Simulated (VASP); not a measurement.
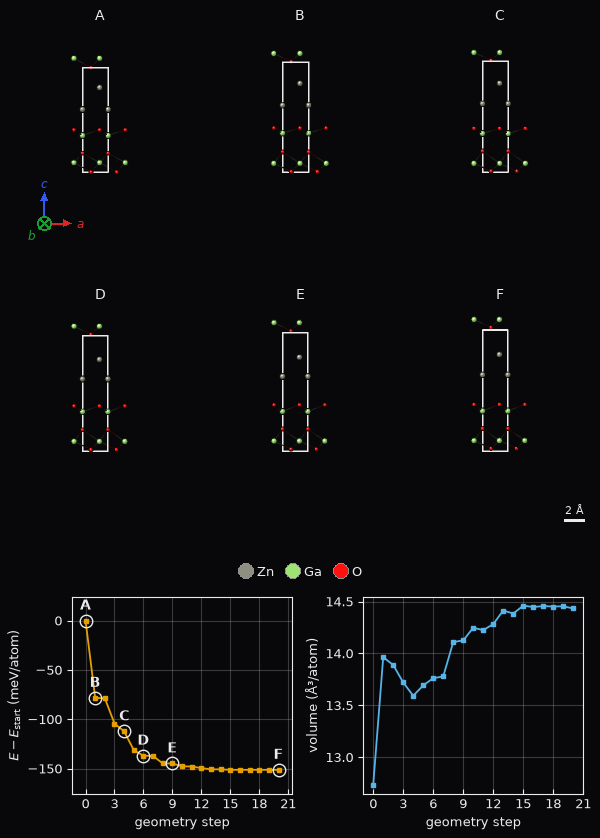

Frames of a relaxation of solid Zn₂Ga₂O₃ (a generated structure, set up in P3m1), marked on the history of the run. The picture is a ball-and-stick view of the cell of the calculation, seen along the b axis.

The run lets cell and atoms move.

Method: Kohn-Sham DFT of a periodic cell, PBE, VASP PAW PBE potentials, recommended (VASP).

Input
```
PREC = Normal ; ENCUT = 520
EDIFF = 1E-4 ; ISMEAR = 0
SIGMA = 0.15 ; LREAL = False
LASPH = True ; NELM = 60
ALGO = Fast ; ISIF = 3
LWAVE = False ; LCHARG = False
GGA = PE ; IBRION = 2
NSW = 24 ; EDIFFG = -0.08
```

Run as
```bash
cat potpaw_PBE.64/Zn/POTCAR potpaw_PBE.64/Ga_d/POTCAR potpaw_PBE.64/O/POTCAR > POTCAR
mpirun -np 1 vasp_std > vasp.out
```

Q: Describe the path.

A: The atom that moves furthest relative to the cell is a Zn atom (0.38 Å along +c). By element the largest moves are Zn 0.38 Å, O 0.28 Å, Ga 0.24 Å. The volume changes by +13.3 %, with a = b 3.080 → 3.044 Å (−1.2 %), c 10.850 → 12.590 Å (+16.0 %). Among the contacts that change: Ga–O 2.029 → 2.158 Å, Ga–O 2.029 → 1.933 Å, Ga–O 1.844 → 1.826 Å, Ga–O 1.876 → 1.881 Å. Among the angles between lasting bonds that change: O–Ga–O 180.0° → 169.2°, O–Ga–O 98.8° → 89.7°, Ga–O–Ga 98.8° → 89.7°. The space group stays P3m1 (No. 156). After 20 geometry steps the energy has fallen by 151 meV per atom. The largest force component goes from 2.5 to 0.056 eV/Å. The pressure goes from 8.17 to 0.34 GPa. The volume changes by over a tenth within one run on a fixed set of plane waves, so the end point should be relaxed again from the new cell. From step 0 to 1: a Ga atom moves most (0.13 Å), volume +9.7 %, energy −78.3 meV per atom. From step 1 to 4: a Zn atom moves most (0.11 Å), volume −2.7 %, energy −33.9 meV per atom. From step 4 to 6: a Zn atom moves most (0.11 Å), volume +1.2 %, energy −24.6 meV per atom. From step 6 to 9: a Ga atom moves most (0.09 Å), volume +2.6 %, energy −7.9 meV per atom. From step 9 to 20: an O atom moves most (0.09 Å), volume +2.2 %, energy −6.6 meV per atom.

```csv
step,"E − E(0), meV/atom","largest force component, eV/Å","pressure, GPa","volume, Å³/atom"
0,0.00,2.5216,8.17,12.734
1,-78.33,1.2292,-2.84,13.964
2,-78.67,1.0693,-2.37,13.889
3,-104.25,0.7214,-0.68,13.721
4,-112.24,1.1068,1.37,13.593
5,-131.21,0.6072,1.42,13.692
6,-136.88,0.8106,1.41,13.762
7,-137.16,0.8516,1.34,13.779
8,-144.71,0.4779,0.15,14.109
9,-144.74,0.5079,-0.46,14.126
10,-147.64,0.4597,0.58,14.247
11,-147.82,0.3022,0.20,14.225
12,-149.41,0.2399,0.08,14.282
13,-150.68,0.3544,-0.43,14.414
14,-150.69,0.3550,0.44,14.385
15,-151.20,0.1196,-0.43,14.460
16,-151.19,0.1281,-0.06,14.447
17,-151.20,0.1160,-0.47,14.456
18,-151.20,0.1264,-0.27,14.452
19,-151.20,0.1093,-0.36,14.454
20,-151.30,0.0555,0.34,14.433
```

Limits of the set-up: without a dispersion correction the spacing of layers or molecules that only dispersion holds together is unreliable.

Run time: the PBE cell relaxation behind this (7 atoms in its input) needed 2.8 min on one MPI rank of Intel Xeon 6975P-C (Granite Rapids). The host was shared, so the time is rough.
